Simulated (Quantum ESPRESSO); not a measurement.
# InP, zinc blende or diamond type, strained in the (001) plane: a series in biaxial strain in the plane, part 4 of 6

Wanted: a table for InP, zinc blende or diamond type, strained in the (001) plane against biaxial strain in the plane, and what can be fitted to it.

Quantum ESPRESSO 7.5; plane-wave DFT, PBE, GBRV ultrasoft pseudopotentials.

So far. Step 2 (Relaxing cell and ions of the reference):  The last row is no step: it is a fresh SCF in the final cell with a new plane-wave basis, +0 meV from the row before. Step 3 (Variable-cell relaxation, -4 %):  The last row is no step: it is a fresh SCF in the final cell with a new plane-wave basis, -4 meV from the row before.

## Step 6: Relaxing cell and ions, -3 %

m1.relax.in reads:

```
&control
  prefix = 'm1.relax'
  outdir = './out'
  pseudo_dir = './pseudo'
  nstep = 40
  forc_conv_thr = 0.001
  calculation = 'vc-relax'
/
&system
  ibrav = 0
  nat = 4
  ntyp = 2
  ecutwfc = 50
  ecutrho = 250
  occupations = 'fixed'
/
&electrons
  conv_thr = 1e-10
  mixing_beta = 0.6
  electron_maxstep = 120
/
&ions
/
&cell
  cell_dofree = 'z'
  press_conv_thr = 0.3
/
ATOMIC_SPECIES
  In  114.8180  in_pbe_v1.4.uspp.F.UPF
  P   30.9738  p_pbe_v1.5.uspp.F.UPF
CELL_PARAMETERS angstrom
  4.08701871047000 0.00000000000000 0.00000000000000
  0.00000000000000 4.08701871047000 0.00000000000000
  0.00000000000000 0.00000000000000 5.94780628000000
ATOMIC_POSITIONS crystal
  In  0.000000000000 0.000000000000 0.000000000000
  P   0.500000000000 0.000000000000 0.249999916100
  In  0.500000000000 0.500000000000 0.500000000000
  P   0.000000000000 0.500000000000 0.750000083900
K_POINTS automatic
  6 6 6 0 0 0
```

On the command line:

```console
$ OMP_NUM_THREADS=1 mpirun -n 4 pw.x -nk 4 -in m1.relax.in > m1.relax.out
```

The program printed:

```text
[banner, memory and clock lines left out]
Program PWSCF v.7.5 starts
[...]
Message from routine setup:
[...]
number of electrons       =        36.00
     number of Kohn-Sham states=           18
     kinetic-energy cutoff     =      50.0000  Ry
     charge density cutoff     =     250.0000  Ry
[...]
number of k points=    40
[...]
Dense  grid:    44817 G-vectors     FFT dimensions: (  40,  40,  60)
[...]
Starting wfcs are   26 randomized atomic wfcs
[...]
estimated scf accuracy    <       4.90269371 Ry
[...]
estimated scf accuracy    <       1.14014806 Ry
[...]
estimated scf accuracy    <       0.02536436 Ry
[...]
estimated scf accuracy    <       0.00308254 Ry
[...]
estimated scf accuracy    <       0.00055613 Ry
[...]
estimated scf accuracy    <       0.00002446 Ry
[...]
estimated scf accuracy    <       0.00001712 Ry
[...]
estimated scf accuracy    <       0.00000401 Ry
[...]
estimated scf accuracy    <       0.00000030 Ry
[...]
estimated scf accuracy    <          2.2E-09 Ry
[...]
estimated scf accuracy    <       0.00000020 Ry
[...]
estimated scf accuracy    <          2.6E-09 Ry
[...]
highest occupied level (ev):     7.2081
!    total energy              =    -298.05786408 Ry
     estimated scf accuracy    <          2.2E-11 Ry
[...]
one-electron contribution =    -110.05989779 Ry
     hartree contribution      =      79.78468658 Ry
     xc contribution           =     -87.53789246 Ry
     ewald contribution        =    -180.24476041 Ry
     convergence has been achieved in  13 iterations
[...]
Total force =     0.000000     Total SCF correction =     0.000001
[...]
estimated scf accuracy    <       0.00001038 Ry
[...]
estimated scf accuracy    <       0.00000156 Ry
[...]
estimated scf accuracy    <       0.00000011 Ry
[...]
estimated scf accuracy    <       0.00000001 Ry
[...]
estimated scf accuracy    <          2.0E-09 Ry
[...]
estimated scf accuracy    <          8.7E-10 Ry
[...]
highest occupied level (ev):     7.1453
!    total energy              =    -298.05863179 Ry
     estimated scf accuracy    <          3.1E-11 Ry
[...]
one-electron contribution =    -110.57692341 Ry
     hartree contribution      =      79.95798111 Ry
     xc contribution           =     -87.52543252 Ry
     ewald contribution        =    -179.91425696 Ry
     convergence has been achieved in   7 iterations
[...]
Total force =     0.000000     Total SCF correction =     0.000000
[...]
WARNING: bfgs curvature condition failed, Theta= 0.991
[...]
estimated scf accuracy    <       0.00002382 Ry
[...]
estimated scf accuracy    <       0.00000379 Ry
[...]
estimated scf accuracy    <       0.00000025 Ry
[...]
estimated scf accuracy    <       0.00000004 Ry
[...]
estimated scf accuracy    <          5.1E-09 Ry
[...]
estimated scf accuracy    <          2.3E-09 Ry
[...]
estimated scf accuracy    <          4.1E-11 Ry
[...]
estimated scf accuracy    <          1.7E-11 Ry
[...]
estimated scf accuracy    <          1.3E-11 Ry
[...]
highest occupied level (ev):     7.0529
!    total energy              =    -298.05947789 Ry
     estimated scf accuracy    <          3.7E-15 Ry
[...]
one-electron contribution =    -111.34149141 Ry
     hartree contribution      =      80.21403677 Ry
     xc contribution           =     -87.50686720 Ry
     ewald contribution        =    -179.42515605 Ry
     convergence has been achieved in  10 iterations
[...]
Total force =     0.000000     Total SCF correction =     0.000000
[...]
estimated scf accuracy    <       0.00005156 Ry
[...]
estimated scf accuracy    <       0.00000840 Ry
[...]
estimated scf accuracy    <       0.00000068 Ry
[...]
estimated scf accuracy    <       0.00000013 Ry
[...]
estimated scf accuracy    <       0.00000002 Ry
[...]
estimated scf accuracy    <          9.6E-09 Ry
[...]
estimated scf accuracy    <          5.0E-10 Ry
[...]
estimated scf accuracy    <          1.5E-10 Ry
[...]
estimated scf accuracy    <          1.0E-10 Ry
[...]
highest occupied level (ev):     6.9178
!    total energy              =    -298.06006943 Ry
     estimated scf accuracy    <          6.2E-13 Ry
[...]
one-electron contribution =    -112.46416307 Ry
     hartree contribution      =      80.58944942 Ry
     xc contribution           =     -87.47930961 Ry
     ewald contribution        =    -178.70604617 Ry
     convergence has been achieved in  10 iterations
[...]
Total force =     0.000000     Total SCF correction =     0.000000
[...]
estimated scf accuracy    <       0.00000295 Ry
[...]
estimated scf accuracy    <       0.00000049 Ry
[...]
estimated scf accuracy    <       0.00000003 Ry
[...]
estimated scf accuracy    <          5.1E-09 Ry
[...]
estimated scf accuracy    <          6.9E-10 Ry
[...]
estimated scf accuracy    <          3.0E-10 Ry
[...]
estimated scf accuracy    <          6.5E-12 Ry
[...]
estimated scf accuracy    <          1.4E-12 Ry
[...]
estimated scf accuracy    <          1.5E-12 Ry
[...]
highest occupied level (ev):     6.8866
!    total energy              =    -298.06009212 Ry
     estimated scf accuracy    <          4.0E-14 Ry
[...]
one-electron contribution =    -112.72451856 Ry
     hartree contribution      =      80.67641679 Ry
     xc contribution           =     -87.47286889 Ry
     ewald contribution        =    -178.53912146 Ry
     convergence has been achieved in  10 iterations
[...]
Total force =     0.000000     Total SCF correction =     0.000000
[...]
number of electrons       =        36.00
     number of Kohn-Sham states=           18
     kinetic-energy cutoff     =      50.0000  Ry
     charge density cutoff     =     250.0000  Ry
[...]
number of k points=    40
[...]
Dense  grid:    46131 G-vectors     FFT dimensions: (  40,  40,  60)
[...]
Starting wfcs are   26 randomized atomic wfcs
[...]
estimated scf accuracy    <       5.32644003 Ry
[...]
estimated scf accuracy    <       1.39732890 Ry
[...]
estimated scf accuracy    <       0.03842678 Ry
[...]
estimated scf accuracy    <       0.00263013 Ry
[...]
estimated scf accuracy    <       0.00084472 Ry
[...]
estimated scf accuracy    <       0.00000839 Ry
[...]
estimated scf accuracy    <       0.00002736 Ry
[...]
estimated scf accuracy    <       0.00000476 Ry
[...]
estimated scf accuracy    <       0.00000011 Ry
[...]
estimated scf accuracy    <       0.00000002 Ry
[...]
estimated scf accuracy    <       0.00000027 Ry
[...]
estimated scf accuracy    <          9.3E-11 Ry
[...]
estimated scf accuracy    <          2.3E-11 Ry
[...]
highest occupied level (ev):     6.8865
!    total energy              =    -298.06026916 Ry
     estimated scf accuracy    <          4.5E-13 Ry
[...]
one-electron contribution =    -112.72479867 Ry
     hartree contribution      =      80.67659170 Ry
     xc contribution           =     -87.47294074 Ry
     ewald contribution        =    -178.53912145 Ry
     convergence has been achieved in  14 iterations
[...]
Total force =     0.000000     Total SCF correction =     0.000000
[...]
```

Elapsed: 96 s, on 4 MPI ranks of Arm Neoverse V2, shared host; peak memory 0.47 GiB.

The steps of the relaxation:

```csv
step,energy less that of the first step (eV),largest force (eV/Å),volume (Å³)
1,0.0000,0.0000,99.35
2,-0.0104,0.0000,99.91
3,-0.0220,0.0000,100.75
4,-0.0300,0.0000,102.01
5,-0.0303,0.0000,102.30
6,-0.0327,0.0000,102.30
```

```csv
"conventional cell, symmetrised",before,after,change
a (Å),4.087,4.087,-0.0 %
b (Å),4.087,4.087,-0.0 %
c (Å),5.948,6.125,+3.0 %
volume (Å³/atom),24.84,25.58,+3.0 %
```

Final coordinates:

```xyz
4
Lattice="4.0870 0.0000 0.0000 0.0000 4.0870 0.0000 0.0000 0.0000 6.1246" Properties=species:S:1:pos:R:3 pbc="T T T"
In    0.0000    0.0000    0.0000
P     2.0435    0.0000    1.5311
In    2.0435    2.0435    3.0623
P     0.0000    2.0435    4.5934
```

 The last row is no step: it is a fresh SCF in the final cell with a new plane-wave basis, -2 meV from the row before.

Read from the output:

```
free energy                    : -4055.3166 eV
valence top, on the run's zero : 6.886 eV
```

## Step 7: Self-consistent run, -3 %

m1.scf.in reads:

```
&control
  prefix = 'm1.scf'
  outdir = './out'
  pseudo_dir = './pseudo'
  calculation = 'scf'
  tprnfor = .true.
/
&system
  ibrav = 0
  nat = 4
  ntyp = 2
  ecutwfc = 40
  ecutrho = 200
  occupations = 'fixed'
  nbnd = 22
/
&electrons
  conv_thr = 1e-09
  mixing_beta = 0.6
  electron_maxstep = 120
/
ATOMIC_SPECIES
  In  114.8180  in_pbe_v1.4.uspp.F.UPF
  P   30.9738  p_pbe_v1.5.uspp.F.UPF
CELL_PARAMETERS angstrom
  4.08701871000000 0.00000000000000 0.00000000000000
  0.00000000000000 4.08701871000000 0.00000000000000
  0.00000000000000 0.00000000000000 6.12459050400000
ATOMIC_POSITIONS crystal
  In  0.000000000000 0.000000000000 0.000000000000
  P   0.500000000000 0.000000000000 0.250000015600
  In  0.500000000000 0.500000000000 0.500000000000
  P   0.000000000000 0.500000000000 0.749999984400
K_POINTS automatic
  6 6 6 0 0 0
```

On the command line:

```console
$ OMP_NUM_THREADS=1 mpirun -n 4 pw.x -nk 4 -in m1.scf.in > m1.scf.out
```

The program printed:

```text
[banner, memory and clock lines left out]
Program PWSCF v.7.5 starts
[...]
Message from routine setup:
[...]
number of electrons       =        36.00
     number of Kohn-Sham states=           22
     kinetic-energy cutoff     =      40.0000  Ry
     charge density cutoff     =     200.0000  Ry
[...]
number of k points=    40
[...]
Dense  grid:    33001 G-vectors     FFT dimensions: (  36,  36,  54)
[...]
Starting wfcs are   26 randomized atomic wfcs
[...]
estimated scf accuracy    <       5.00197577 Ry
[...]
estimated scf accuracy    <       1.33818900 Ry
[...]
estimated scf accuracy    <       0.01844672 Ry
[...]
estimated scf accuracy    <       0.00077719 Ry
[...]
estimated scf accuracy    <       0.00003113 Ry
[...]
estimated scf accuracy    <       0.00000081 Ry
[...]
estimated scf accuracy    <       0.00000024 Ry
[...]
estimated scf accuracy    <       0.00000012 Ry
[...]
estimated scf accuracy    <          3.4E-09 Ry
[...]
highest occupied, lowest unoccupied level (ev):     6.8874    7.3728
!    total energy              =    -298.05277601 Ry
     estimated scf accuracy    <          3.1E-10 Ry
[...]
one-electron contribution =    -112.71306236 Ry
     hartree contribution      =      80.67028094 Ry
     xc contribution           =     -87.47087312 Ry
     ewald contribution        =    -178.53912147 Ry
     convergence has been achieved in  10 iterations
[...]
Total force =     0.000000     Total SCF correction =     0.000005
[...]
```

It took 11 s on 4 MPI ranks; peak memory 0.38 GiB; 43 s of CPU time.

Read from the output:

- free energy: -4055.2146 eV
- valence top, on the run's zero: 6.887 eV
- conduction bottom, on the run's zero: 7.373 eV
- gap by band count: 0.4854 eV

## Step 8: Complex band structure, -3 %

m1.cbs.in reads:

```
&inputcond
  outdir = './out'
  prefixl = 'm1.scf'
  band_file = 'm1.cbs'
  ikind = 0
  ewind = 4.0
  epsproj = 1e-05
  nz1 = 7
  energy0 = 3.0
  denergy = -0.1
/
3
  0.00000000 0.00000000 1.00000000
  0.50000000 0.00000000 1.00000000
  0.50000000 0.50000000 1.00000000
41
```

On the command line:

```console
$ OMP_NUM_THREADS=1 mpirun -n 4 pwcond.x -in m1.cbs.in > m1.cbs.out
```

The program printed:

```text
[banner, memory and clock lines left out]
Program PWCOND v.7.5 starts
[citation notice left out]

[...]
./out/m1.scf.save/

     IMPORTANT: XC functional enforced from input :
     Exchange-correlation= PBE
                           (   1   4   3   4   0   0   0)
     Any further DFT definition will be discarded
     Please, verify this is what you really want

     Reading collected, re-writing distributed wavefunctions

===== INPUT FILE containing the left lead =====

     GEOMETRY:

     lattice parameter (alat)  =       7.7233  a.u.
[...]
-0.3408586   0.0000000   2.9000000
   0.4195021   0.0000000   2.9000000
  -0.4582305   0.0000000   2.9000000
[... further energies and points left out ...]
---  E-Ef =   -0.9000000  k =    0.5000000   0.5000000
---  ie =         40  ik =          3
 Nchannels of the left tip =            0
 Right moving states:
   k1(2pi/a)   k2(2pi/a)   E-Ef (eV)
 Left moving states:
   k1(2pi/a)   k2(2pi/a)   E-Ef (eV)

---  E-Ef =   -1.0000000  k =    0.5000000   0.5000000
---  ie =         41  ik =          3
 Nchannels of the left tip =            0
 Right moving states:
   k1(2pi/a)   k2(2pi/a)   E-Ef (eV)
 Left moving states:
   k1(2pi/a)   k2(2pi/a)   E-Ef (eV)

[...]
```

Wall time 2.1 min (4 MPI ranks); peak memory 0.29 GiB.

K across = (0, 0) in the cell's reciprocal vectors; values within 0.0025 1/Å of each other count once, columns are sorted by size at each energy, a dash where no further value was kept. Table of Im kz of the slowest decaying states by energy, zero at the highest filled level of the SCF mesh:

```csv
energy (eV),decay 1 (Å⁻¹),decay 2 (Å⁻¹),decay 3 (Å⁻¹)
-1.000,0.921,1.46,1.87
-0.500,0.842,1.43,1.93
0.000,0.01,0.052,0.757
0.500,0.214,0.663,1.36
1.000,0.272,0.555,1.33
1.500,0.296,0.417,1.29
2.000,0.299,0.323,1.25
2.500,0.065,0.283,1.22
3.000,0.015,0.248,1.18
```

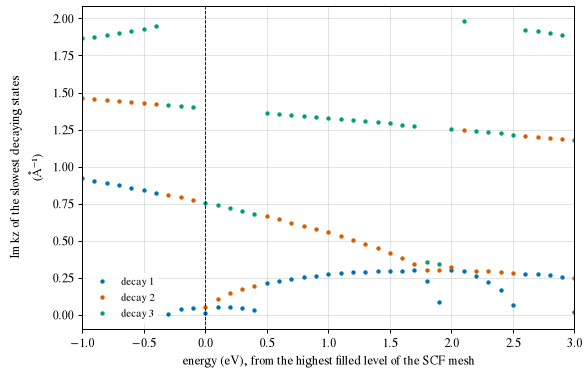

Im kz of the slowest decaying states against energy.

[end of part 4 of 6]

[Logs are printed without paths, hosts, clocks, repeated set-up lines and the standing remarks that a program may print on its own settings, such as how far it seeks lower states.]

[Hosts, paths, dates, database ids (printed as entryN), source tags and the programs' standing remarks are cut or masked in the printed files.]

[Maps of the electrostatic potential energy from the unnamed code leave out the sawtooth potential of an applied field or a dipole correction, so their vacuum need not be flat; planar profiles and work functions include it.]
